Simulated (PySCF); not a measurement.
**Geometry relaxation of BF4 (part 1 of 2)**

The run: geometry relaxation of BF4, multiplicity 2. Method and program: B3LYP/6-31G*, UKS (PySCF 2.14.0).

The atoms were displaced at random from an optimised geometry. Figures and captions count atoms from 1; the log counts them from 0 in places.

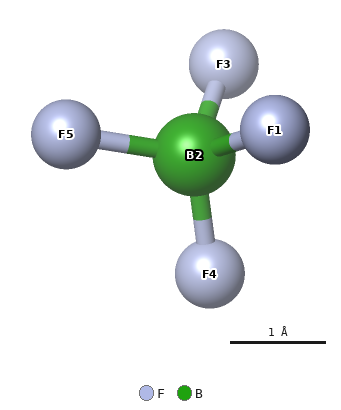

**Figure 1.** The input geometry (ball-and-stick view, seen at a tilt; atoms are numbered from 1 in the order of the input). Bond lengths as drawn: B–F 1.33 to 1.43 Å.

**Input file (run.py)**
```python
import numpy
from pyscf import gto, dft, symm
from pyscf.hessian import thermo
from pyscf.geomopt.geometric_solver import kernel as optimise

mol = gto.Mole()
mol.atom = 'start.xyz'
mol.basis = '6-31g*'
mol.spin = 1
mol.max_memory = 1860
mol.charge = 0
mol.verbose = 3
mol.build()

mf = dft.UKS(mol, xc='b3lyp')
mf.conv_tol = 1e-10
mf.grids.level = 4
mf = mf.newton()
converged, mol_eq = optimise(mf, maxsteps=80)
print('converged:', converged)
print(mol_eq.tostring())

mf.reset(mol_eq)
mol = mol_eq
mf.kernel()
e_tot = mf.e_tot
print(f'total energy: {e_tot:.8f} hartree')
hess = mf.Hessian().kernel()
modes = thermo.harmonic_analysis(mol, hess)
print('frequencies (1/cm)', numpy.round(modes['freq_wavenumber'], 1))
symm.geom.TOLERANCE = 1e-3  # for the symmetry number
th = thermo.thermo(mf, modes['freq_au'], 298.15, 101325)
thermo.dump_thermo(mol, th)
```

**File start.xyz**
```
5

F     -0.056307    -0.075447     1.416701
B     -0.027898    -0.016337    -0.013348
F      0.958854    -0.907088    -0.423926
F     -1.231460    -0.285180    -0.499480
F      0.383419     1.276924    -0.417800
```

Run on 1 thread of Arm Neoverse V1, 112 GiB of memory available, shared host.

Launched with:
```bash
OMP_NUM_THREADS=1 python run.py
```

**Output**
```
#|     Arguments passed to driver run_optimizer():      |#
customengine              <pyscf.geomopt.geometric_solver.PySCFEngine object>
maxiter                   80
----------------------------------------------------------
Custom engine selected.
Bonds will be generated from interatomic distances less than 1.20 times sum of covalent radii
15 internal coordinates being used (instead of 15 Cartesians)
Internal coordinate system (atoms numbered from 1):
Distance 1-2
Distance 2-3
Distance 2-4
Distance 2-5
Angle 1-2-3
Angle 1-2-4
Angle 1-2-5
Angle 3-2-4
Angle 3-2-5
Angle 4-2-5
Translation-X 1-5
Translation-Y 1-5
Translation-Z 1-5
Rotation-A 1-5
Rotation-B 1-5
Rotation-C 1-5
<class 'geometric.internal.Distance'> : 4
<class 'geometric.internal.Angle'> : 6
<class 'geometric.internal.TranslationX'> : 1
<class 'geometric.internal.TranslationY'> : 1
<class 'geometric.internal.TranslationZ'> : 1
<class 'geometric.internal.RotationA'> : 1
<class 'geometric.internal.RotationB'> : 1
<class 'geometric.internal.RotationC'> : 1
> ===== Optimization Info: ====
> Job type: Energy minimization
> Maximum number of optimization cycles: 80
> Initial / maximum trust radius (Angstrom): 0.100 / 0.300
> Convergence Criteria:
> Will converge when all 5 criteria are reached:
>  |Delta-E| < 1.00e-06
>  RMS-Grad  < 3.00e-04
>  Max-Grad  < 4.50e-04
>  RMS-Disp  < 1.20e-03
>  Max-Disp  < 1.80e-03
> === End Optimization Info ===

Geometry optimization cycle 1
Cartesian coordinates (Angstrom)
 Atom        New coordinates             dX        dY        dZ
   F  -0.056307  -0.075447   1.416701    0.000000  0.000000  0.000000
   B  -0.027898  -0.016337  -0.013348    0.000000  0.000000  0.000000
   F   0.958854  -0.907088  -0.423926   -0.000000  0.000000  0.000000
   F  -1.231460  -0.285180  -0.499480    0.000000  0.000000  0.000000
   F   0.383419   1.276924  -0.417800    0.000000  0.000000  0.000000

WARN: Mole.unit (angstrom) is changed to Bohr

WARN: HOMO -0.486676830100607 >= LUMO -0.486676830100607

converged SCF energy = -424.261709619998  <S^2> = 0.7537324  2S+1 = 2.0037289
--------------- SecondOrderUKS_Scanner gradients ---------------
         x                y                z
0 F    -0.0040062342     0.0017091958     0.0086389184
1 B    -0.0142440642    -0.0141663640    -0.0145883223
2 F    -0.0062542612     0.0003237818    -0.0024284473
3 F     0.0271262161     0.0062449543     0.0099757579
4 F    -0.0026220692     0.0058822459    -0.0015988006
----------------------------------------------
cycle 1: E = -424.26170962  dE = -424.262  norm(grad) = 0.0409084
Step    0 : Gradient = 1.829e-02/2.957e-02 (rms/max) Energy = -424.2617096200
Hessian Eigenvalues: 5.00000e-02 5.00000e-02 5.00000e-02 ... 4.30560e-01 4.70948e-01 6.05619e-01

Geometry optimization cycle 2
Cartesian coordinates (Angstrom)
 Atom        New coordinates             dX        dY        dZ
   F  -0.038902  -0.082630   1.403030    0.017405 -0.007183 -0.013671
   B  -0.039137  -0.010814  -0.015492   -0.011239  0.005523 -0.002144
   F   0.971369  -0.891830  -0.403663    0.012515  0.015258  0.020263
   F  -1.266694  -0.289607  -0.507092   -0.035234 -0.004427 -0.007612
   F   0.399995   1.268080  -0.414588    0.016576 -0.008844  0.003212
converged SCF energy = -424.263309094481  <S^2> = 0.75376992  2S+1 = 2.0037664
--------------- SecondOrderUKS_Scanner gradients ---------------
         x                y                z
0 F    -0.0013904332     0.0020663903     0.0037650826
1 B     0.0022968671    -0.0119374440    -0.0067362771
2 F    -0.0041872060     0.0034278969     0.0006061963
3 F     0.0032120110     0.0019584107     0.0021716344
4 F     0.0000671858     0.0044857549     0.0002119985
----------------------------------------------
cycle 2: E = -424.263309094  dE = -0.00159947  norm(grad) = 0.0167996
Step    1 : Displace = 2.524e-02/3.632e-02 (rms/max) Trust = 1.000e-01 (=) Grad = 7.513e-03/1.390e-02 (rms/max) E (change) = -424.2633090945 (-1.599e-03) Quality = 1.236
Hessian Eigenvalues: 4.99979e-02 5.00000e-02 5.00000e-02 ... 4.23786e-01 4.60353e-01 6.44619e-01

Geometry optimization cycle 3
Cartesian coordinates (Angstrom)
 Atom        New coordinates             dX        dY        dZ
   F  -0.029590  -0.094061   1.397773    0.009313 -0.011431 -0.005257
   B  -0.047268   0.001318  -0.011443   -0.008131  0.012131  0.004049
   F   0.972959  -0.885275  -0.392289    0.001590  0.006555  0.011374
   F  -1.276814  -0.292067  -0.512277   -0.010120 -0.002460 -0.005185
   F   0.407456   1.263259  -0.420866    0.007461 -0.004821 -0.006277
converged SCF energy = -424.26371845386  <S^2> = 0.75376123  2S+1 = 2.0037577
--------------- SecondOrderUKS_Scanner gradients ---------------
         x                y                z
0 F    -0.0004975175     0.0014912447     0.0011629225
1 B     0.0073120665    -0.0094423182    -0.0016917036
2 F    -0.0042440685     0.0047723443     0.0012948262
3 F    -0.0035797002     0.0000887753    -0.0007665409
4 F     0.0010154734     0.0030990335     0.0000199973
----------------------------------------------
cycle 3: E = -424.263718454  dE = -0.000409359  norm(grad) = 0.0146908
Step    2 : Displace = 1.343e-02/1.580e-02 (rms/max) Trust = 1.414e-01 (+) Grad = 6.570e-03/1.206e-02 (rms/max) E (change) = -424.2637184539 (-4.094e-04) Quality = 1.478
Hessian Eigenvalues: 4.99468e-02 5.00000e-02 5.00000e-02 ... 4.21628e-01 4.57151e-01 8.26601e-01

Geometry optimization cycle 4
Cartesian coordinates (Angstrom)
 Atom        New coordinates             dX        dY        dZ
   F  -0.018245  -0.111601   1.390295    0.011345 -0.017540 -0.007479
   B  -0.059031   0.022544  -0.005914   -0.011763  0.021226  0.005529
   F   0.974086  -0.884218  -0.377260    0.001126  0.001057  0.015029
   F  -1.282996  -0.293090  -0.517680   -0.006182 -0.001023 -0.005403
   F   0.412373   1.258676  -0.431253    0.004917 -0.004583 -0.010387
converged SCF energy = -424.264123075376  <S^2> = 0.75372268  2S+1 = 2.0037192
--------------- SecondOrderUKS_Scanner gradients ---------------
         x                y                z
0 F    -0.0006002110     0.0010762739    -0.0027218561
1 B     0.0103263766    -0.0060631422     0.0065002839
2 F    -0.0034149765     0.0052209388     0.0004186668
3 F    -0.0076934145    -0.0012141487    -0.0031983514
4 F     0.0014157312     0.0010045276    -0.0009843625
----------------------------------------------
cycle 4: E = -424.264123075  dE = -0.000404622  norm(grad) = 0.0175655
Step    3 : Displace = 1.762e-02/2.507e-02 (rms/max) Trust = 2.000e-01 (+) Grad = 7.856e-03/1.363e-02 (rms/max) E (change) = -424.2641230754 (-4.046e-04) Quality = 1.443
Hessian Eigenvalues: 3.63822e-02 5.00000e-02 5.00000e-02 ... 4.30077e-01 4.61944e-01 8.70150e-01

Geometry optimization cycle 5
Cartesian coordinates (Angstrom)
 Atom        New coordinates             dX        dY        dZ
   F   0.001895  -0.138057   1.375097    0.020140 -0.026456 -0.015198
   B  -0.077593   0.056617  -0.005098   -0.018562  0.034073  0.000816
   F   0.972500  -0.894271  -0.349329   -0.001586 -0.010053  0.027932
   F  -1.286593  -0.294152  -0.524591   -0.003598 -0.001062 -0.006911
   F   0.412372   1.259137  -0.442291   -0.000001  0.000461 -0.011038
converged SCF energy = -424.264908294933  <S^2> = 0.75364402  2S+1 = 2.0036407
--------------- SecondOrderUKS_Scanner gradients ---------------
         x                y                z
0 F    -0.0031625597     0.0026632959    -0.0087988884
1 B     0.0129888923    -0.0071363908     0.0215360824
2 F    -0.0025818894     0.0073274142    -0.0035057091
3 F    -0.0098047192    -0.0018433347    -0.0055258925
4 F     0.0026137537    -0.0009890983    -0.0036921498
----------------------------------------------
cycle 5: E = -424.264908295  dE = -0.00078522  norm(grad) = 0.0316562
Step    4 : Displace = 2.787e-02/3.896e-02 (rms/max) Trust = 2.828e-01 (+) Grad = 1.416e-02/2.614e-02 (rms/max) E (change) = -424.2649082949 (-7.852e-04) Quality = 2.261
Eigenvalues below 1.0000e-05 (-3.2485e-01) - returning guess
Hessian Eigenvalues: 5.00000e-02 5.00000e-02 5.00000e-02 ... 4.50892e-01 4.73778e-01 5.22110e-01

Geometry optimization cycle 6
Cartesian coordinates (Angstrom)
 Atom        New coordinates             dX        dY        dZ
   F   0.013162  -0.143092   1.365894    0.011267 -0.005035 -0.009203
   B  -0.078574   0.062536  -0.022952   -0.000981  0.005919 -0.017854
   F   0.967649  -0.915905  -0.331056   -0.004851 -0.021634  0.018272
   F  -1.281188  -0.292855  -0.523900    0.005405  0.001296  0.000690
   F   0.398702   1.277432  -0.434908   -0.013670  0.018295  0.007383
converged SCF energy = -424.266439652062  <S^2> = 0.75373073  2S+1 = 2.0037273
--------------- SecondOrderUKS_Scanner gradients ---------------
         x                y                z
0 F    -0.0065105970     0.0054884747    -0.0092680681
1 B     0.0097225134    -0.0177944700     0.0244539270
2 F    -0.0013929236     0.0062425280    -0.0069661419
3 F    -0.0051673116     0.0007866923    -0.0027759269
4 F     0.0033735351     0.0053046552    -0.0054139283
----------------------------------------------
cycle 6: E = -424.266439652  dE = -0.00153136  norm(grad) = 0.0368899
Step    5 : Displace = 2.011e-02/2.875e-02 (rms/max) Trust = 3.000e-01 (+) Grad = 1.650e-02/3.177e-02 (rms/max) E (change) = -424.2664396521 (-1.531e-03) Quality = 2.140
Eigenvalues below 1.0000e-05 (-8.1679e-01) - returning guess
Hessian Eigenvalues: 5.00000e-02 5.00000e-02 5.00000e-02 ... 4.62694e-01 5.09516e-01 5.25785e-01

Geometry optimization cycle 7
Cartesian coordinates (Angstrom)
 Atom        New coordinates             dX        dY        dZ
   F   0.041911  -0.160190   1.349396    0.028749 -0.017097 -0.016498
   B  -0.086532   0.077745  -0.043453   -0.007958  0.015209 -0.020501
   F   0.956501  -0.928307  -0.292903   -0.011147 -0.012402  0.038153
   F  -1.282943  -0.295328  -0.531522   -0.001755 -0.002473 -0.007621
   F   0.389478   1.292720  -0.430020   -0.009224  0.015288  0.004887
converged SCF energy = -424.269127071249  <S^2> = 0.75382358  2S+1 = 2.0038199
--------------- SecondOrderUKS_Scanner gradients ---------------
         x                y                z
0 F    -0.0076345461     0.0077089220    -0.0117847099
1 B     0.0102845652    -0.0255019810     0.0276732335
2 F    -0.0036396752     0.0086070812    -0.0079909632
3 F    -0.0045521443     0.0002906110    -0.0023823961
4 F     0.0055316512     0.0089258002    -0.0055068229
----------------------------------------------
cycle 7: E = -424.269127071  dE = -0.00268742  norm(grad) = 0.0457907
Step    6 : Displace = 2.914e-02/4.155e-02 (rms/max) Trust = 3.000e-01 (=) Grad = 2.048e-02/3.901e-02 (rms/max) E (change) = -424.2691270712 (-2.687e-03) Quality = 2.265
Eigenvalues below 1.0000e-05 (-6.0104e-02) - returning guess
Hessian Eigenvalues: 5.00000e-02 5.00000e-02 5.00000e-02 ... 4.44830e-01 5.12180e-01 5.49401e-01

Geometry optimization cycle 8
Cartesian coordinates (Angstrom)
 Atom        New coordinates             dX        dY        dZ
   F   0.076578  -0.184381   1.331239    0.034666 -0.024191 -0.018157
   B  -0.094748   0.096024  -0.065606   -0.008217  0.018279 -0.022152
   F   0.947142  -0.940898  -0.244797   -0.009360 -0.012591  0.048106
   F  -1.286099  -0.292695  -0.540864   -0.003156  0.002633 -0.009342
   F   0.376081   1.306980  -0.428916   -0.013397  0.014260  0.001104
converged SCF energy = -424.272048931176  <S^2> = 0.75383262  2S+1 = 2.003829
--------------- SecondOrderUKS_Scanner gradients ---------------
         x                y                z
0 F    -0.0047919787     0.0056934304    -0.0141922316
1 B     0.0101900547    -0.0209820166     0.0228355947
2 F    -0.0055578198     0.0080148815    -0.0033414563
3 F    -0.0042634593    -0.0008170044    -0.0018905960
4 F     0.0044315007     0.0080824546    -0.0034321066
----------------------------------------------
cycle 8: E = -424.272048931  dE = -0.00292186  norm(grad) = 0.0393421
Step    7 : Displace = 3.480e-02/4.998e-02 (rms/max) Trust = 3.000e-01 (=) Grad = 1.759e-02/3.264e-02 (rms/max) E (change) = -424.2720489312 (-2.922e-03) Quality = 1.732
Hessian Eigenvalues: 4.99944e-02 5.00000e-02 5.00000e-02 ... 4.47620e-01 4.99252e-01 5.47597e-01

Geometry optimization cycle 9
Cartesian coordinates (Angstrom)
 Atom        New coordinates             dX        dY        dZ
   F   0.142730  -0.230838   1.313390    0.066152 -0.046457 -0.017849
   B  -0.111778   0.133618  -0.111986   -0.017030  0.037594 -0.046380
   F   0.936819  -0.968777  -0.154339   -0.010323 -0.027879  0.090458
   F  -1.289341  -0.276320  -0.562087   -0.003242  0.016376 -0.021223
   F   0.339622   1.327680  -0.431188   -0.036459  0.020700 -0.002272
converged SCF energy = -424.271646034464  <S^2> = 0.75363227  2S+1 = 2.003629
--------------- SecondOrderUKS_Scanner gradients ---------------
         x                y                z
0 F     0.0103668461    -0.0091445050    -0.0165318772
1 B     0.0002230772     0.0117393951    -0.0056899093
2 F    -0.0067977178     0.0033637913     0.0187662146
3 F     0.0008351411     0.0004528005     0.0005028770
4 F    -0.0046741364    -0.0064127093     0.0029497931
----------------------------------------------
cycle 9: E = -424.271646034  dE = 0.000402897  norm(grad) = 0.0334239
Step    8 : Displace = 6.670e-02/9.250e-02 (rms/max) Trust = 3.000e-01 (=) Grad = 1.495e-02/2.155e-02 (rms/max) E (change) = -424.2716460345 (+4.029e-04) Quality = -0.150
Hessian Eigenvalues: 4.99968e-02 5.00000e-02 5.00000e-02 ... 4.82278e-01 5.46950e-01 5.90287e-01

Geometry optimization cycle 10
Cartesian coordinates (Angstrom)
 Atom        New coordinates             dX        dY        dZ
   F   0.109618  -0.203497   1.342728   -0.033112  0.027340  0.029337
   B  -0.104045   0.121505  -0.097591    0.007734 -0.012113  0.014395
   F   0.948679  -0.971581  -0.206473    0.011861 -0.002804 -0.052134
   F  -1.283272  -0.281615  -0.556032    0.006070 -0.005295  0.006055
   F   0.347593   1.320382  -0.429060    0.007971 -0.007298  0.002128
converged SCF energy = -424.273759085861  <S^2> = 0.75394117  2S+1 = 2.0039373
--------------- SecondOrderUKS_Scanner gradients ---------------
         x                y                z
0 F     0.0003374579    -0.0000593062     0.0007273810
1 B     0.0007079141     0.0051564122    -0.0013963637
2 F     0.0018067149    -0.0037991549     0.0002284754
3 F     0.0004430465     0.0010131352    -0.0003758502
4 F    -0.0033056440    -0.0023463655     0.0008126389
----------------------------------------------
cycle 10: E = -424.273759086  dE = -0.00211305  norm(grad) = 0.00811746
Step    9 : Displace = 3.523e-02/5.285e-02 (rms/max) Trust = 3.335e-02 (-) Grad = 3.630e-03/5.389e-03 (rms/max) E (change) = -424.2737590859 (-2.113e-03) Quality = 0.776
Hessian Eigenvalues: 4.99969e-02 4.99999e-02 5.00000e-02 ... 4.95613e-01 5.46968e-01 6.98755e-01

Geometry optimization cycle 11
Cartesian coordinates (Angstrom)
 Atom        New coordinates             dX        dY        dZ
   F   0.104806  -0.203816   1.341854   -0.004812 -0.000319 -0.000874
   B  -0.106695   0.119440  -0.092531   -0.002650 -0.002065  0.005059
   F   0.947146  -0.957902  -0.211039   -0.001533  0.013679 -0.004566
   F  -1.286135  -0.287561  -0.552134   -0.002863 -0.005946  0.003898
   F   0.359830   1.317118  -0.432458    0.012237 -0.003264 -0.003397
converged SCF energy = -424.273856905631  <S^2> = 0.75390959  2S+1 = 2.0039058
--------------- SecondOrderUKS_Scanner gradients ---------------
         x                y                z
0 F     0.0001958431    -0.0000925798    -0.0012320556
1 B    -0.0000880378     0.0002904748     0.0025655741
2 F    -0.0000905132    -0.0002637119     0.0000205218
3 F    -0.0005247644    -0.0006693745    -0.0007647565
4 F     0.0005031069     0.0006984022    -0.0005967023
----------------------------------------------
cycle 11: E = -424.273856906  dE = -9.78198e-05  norm(grad) = 0.00327453
Step   10 : Displace = 9.997e-03/1.420e-02 (rms/max) Trust = 4.716e-02 (+) Grad = 1.464e-03/2.583e-03 (rms/max) E (change) = -424.2738569056 (-9.782e-05) Quality = 0.849
Hessian Eigenvalues: 4.99766e-02 4.99976e-02 5.00000e-02 ... 5.13944e-01 5.52236e-01 7.13014e-01

Geometry optimization cycle 12
Cartesian coordinates (Angstrom)
 Atom        New coordinates             dX        dY        dZ
   F   0.103838  -0.202594   1.341651   -0.000967  0.001222 -0.000203
   B  -0.105747   0.118533  -0.095192    0.000948 -0.000906 -0.002661
   F   0.949125  -0.957714  -0.211123    0.001979  0.000188 -0.000083
   F  -1.286890  -0.286123  -0.549928   -0.000755  0.001438  0.002206
   F   0.358873   1.317002  -0.431353   -0.000956 -0.000116  0.001105
converged SCF energy = -424.273870334169  <S^2> = 0.75391739  2S+1 = 2.0039136
```

The PySCF run behind this (5 atoms in its input) took 13 min of wall time on one thread of Arm Neoverse V1. The machine was shared, so the time is rough.
